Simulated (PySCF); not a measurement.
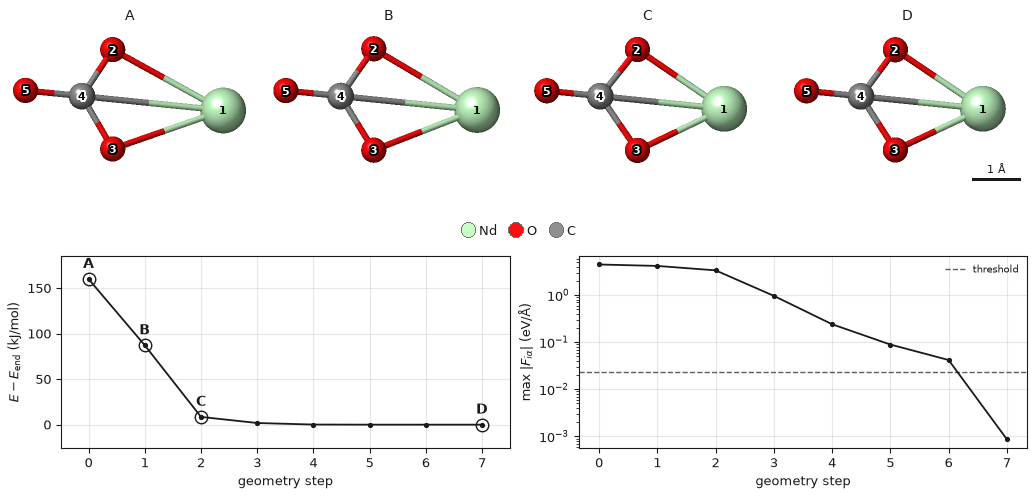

Frames of a relaxation of NdCO₃, marked on the history of the run. Style: ball-and-stick. Shown at a tilt.

Level of theory: RKS PBE0, Nd lcecp-0-SVP with ECP50, O def2-SVP, C def2-SVP; non-relativistic Hamiltonian with scalar-relativistic core potentials; density fitting in PySCF. Settings: symmetry kept (C2v).

Q: What happens along the run?

A: The atom that moves furthest after the best rigid fit is Nd1 (0.38 Å). By element the largest moves are Nd 0.38 Å, O 0.13 Å, C 0.04 Å. Near-neighbour distances that change, for instance: Nd1–O2 2.683 → 2.233 Å, Nd1–C4 3.127 → 2.701 Å, O2–C4 1.293 → 1.347 Å, C4–O5 1.250 → 1.204 Å. Among the angles between lasting bonds that change: O2–Nd1–O3 48.4° → 59.6°, O2–Nd1–C4 24.2° → 29.8°, O2–C4–O3 116.6° → 111.0°. The energy falls by 160.0 kJ/mol in 7 geometry steps. The largest force component goes from 4.5 to 0.00087 eV/Å. Cost: 21 s on 2 threads of Arm Neoverse V2, with other jobs on the host, peak memory 0.69 GiB. From step 0 to 1: Nd1 moves most (0.11 Å), energy −72.8 kJ/mol. From step 1 to 2: Nd1 moves most (0.26 Å), energy −78.7 kJ/mol. From step 2 to 7: C4 moves most (0.04 Å), energy −8.53 kJ/mol.
